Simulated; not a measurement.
# Calculations on GeH3SOF3

**1. Relaxation**

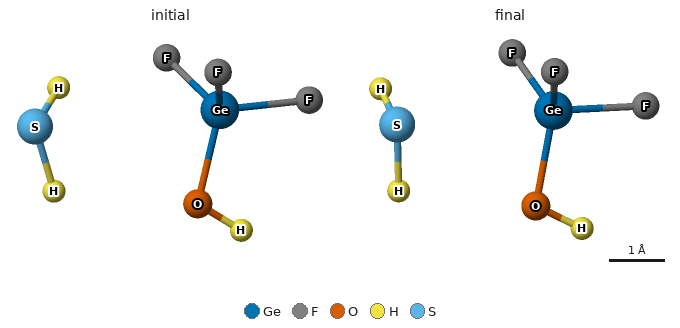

The structure of GeH3SOF3 before (left) and after (right) a relaxation, at one scale.

The picture is a ball-and-stick view, seen face on.

The run was meant to prepare an end point of a later path (reaction) calculation, from a guessed geometry; whether the relaxed structure still is that end point isn't judged here.

The calculation used RKS PBE-D4/def2-SVP.

Input file:
```yaml
crystal:
  periodic: [false, false, false]
  atoms:
    - { symbol: Ge, position_ang: [-0.099173, 0.024699, 0.031879] }
    - { symbol: F, position_ang: [0.178975, 0.175074, 1.712236] }
    - { symbol: F, position_ang: [1.37166, 0.325669, -0.815605] }
    - { symbol: F, position_ang: [-1.178628, 1.317549, -0.392501] }
    - { symbol: O, position_ang: [-0.914529, -1.48607, -0.371959] }
    - { symbol: H, position_ang: [-1.771558, -1.268349, -0.792798] }
    - { symbol: S, position_ang: [1.803362, -2.545886, 1.317174] }
    - { symbol: H, position_ang: [0.587069, -3.106102, 1.067893] }
    - { symbol: H, position_ang: [1.228923, -1.615184, 2.165481] }
basis:
  gaussian: { orbitals: def2-SVP }
hamiltonian:
  xc: pbe
  dispersion: d4
relax:
  f_tol: 0.03
  max_steps: 50
```

Command:
```bash
dft run input.yaml --threads 4 --pin off --max-ram 5120MiB --backend cpu --events-out ev --progress --plain --runs-dir out
```

> What changed between the two?

After 8 accepted moves (9 points after the start) the energy has fallen by 0.095 eV. The largest force component goes from 0.85 to 0.025 eV/Å. The line search rejected the trial step at point 5 of the run, counted from 0. The largest move after the best rigid fit is that of S7, 0.41 Å. By element the largest moves are S 0.41 Å, H 0.33 Å, F 0.18 Å, Ge 0.12 Å, O 0.07 Å. Near-neighbour distances that change, for instance: Ge1–S7 3.447 → 2.938 Å, Ge1–F2 1.710 → 1.741 Å, S7–H9 1.384 → 1.362 Å, Ge1–O5 1.764 → 1.776 Å. Bond angles that change, for instance: F4–Ge1–O5 107.1° → 101.4°, F2–Ge1–O5 112.1° → 117.0°, F2–Ge1–F4 106.0° → 101.9°. The run took 13 s on 4 threads of AMD EPYC 7B13 (Zen 3), with other jobs on the host, peak memory 0.2 GiB.

**2. Relaxation**

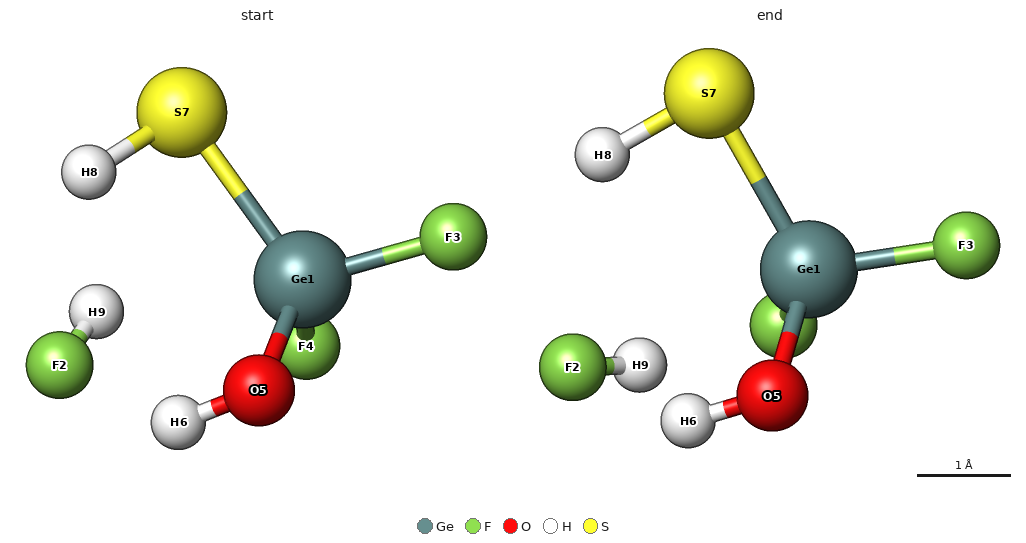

The structure of GeH₃SOF₃ before (left) and after (right) a relaxation, at one scale.

The picture is a ball-and-stick view, seen at a tilt.

The run was meant to prepare an end point of a later path (reaction) calculation, from a guessed geometry; whether the relaxed structure still is that end point isn't judged here.

These are results of RKS PBE-D4/def2-SVP, not measurements. (no spin polarisation; force threshold 0.03 eV/Å; at most 50 steps)

Summarise the run.

Answer. The atom that moves furthest after the best rigid fit is H9 (0.67 Å). Largest moves by element: H 0.67 Å, S 0.56 Å, F 0.45 Å, Ge 0.16 Å, O 0.09 Å. Some distances before and after: Ge1–F4 1.755 → 1.798 Å, Ge1–S7 2.243 → 2.200 Å, F2–H9 0.936 → 0.962 Å. Among the angles between lasting bonds that change: F4–Ge1–O5 110.3° → 104.7°, O5–Ge1–S7 117.1° → 120.4°, F4–Ge1–S7 105.2° → 107.6°. Among other motions, groups turn about Ge1–S7 by about 45°. Over 13 accepted moves (14 points after the start) the energy falls by 26.2 kJ/mol. Largest force component: 0.49 eV/Å at the start, 0.028 eV/Å at the end. The line search rejected the trial step at point 12 of the run, counted from 0.

**3. Path**

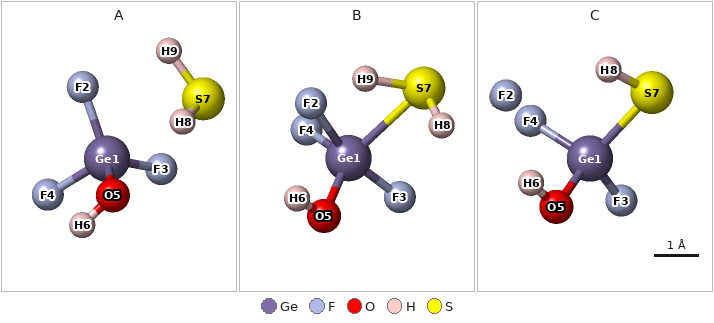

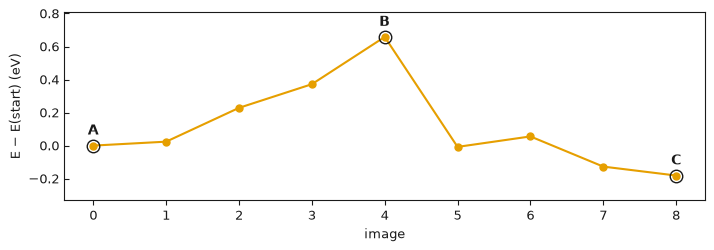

NEB run on GeH3SOF3, made up at the start of GeHOF3 and H2S. Images are numbered from 0 (start) to 8 (end). Frames A to C are images 0, 4, 8. The picture is a ball-and-stick view, seen from a free direction.

These are results of RKS PBE-D4/def2-SVP, not measurements. Run with 7 movable images; climbing image; force threshold 0.05 eV/Å; iteration limit 60; starting path through a guess of the saddle point.

**What happens along the path, and what is the barrier?**

The path has more than one stage, and so few images may leave a stage unresolved. Breaking: Ge1–F2 (1.74 → 1.98 at the top → 2.88 Å), S7–H9 (1.36 → 1.50 at the top → 3.44 Å). Forming: F2–H9 (2.58 → 1.37 at the top → 0.96 Å), Ge1–S7 (2.94 → 2.47 at the top → 2.20 Å). Forward barrier 0.66 eV, backward barrier 0.84 eV, with image 4 at the top; the reaction energy is −0.18 eV. The profile has 2 maxima (images 4, 6) with a dip at image 5 (−0.01 eV), so the process runs in steps. The band converged in 26 iterations. The largest component of the band force went from 110 to 0.046 eV/Å. The climbing image converged on the top of the path. Its vibrational analysis gives one imaginary mode (406i cm⁻¹), as a transition state must have.

Limits of the set-up: the start holds two separate molecules, 2.5 Å apart at their closest, whose relative position is a soft coordinate.

The run took 3.1 min on 4 threads of AMD EPYC 7B13 (Zen 3), on a shared host, peak memory 0.21 GiB.
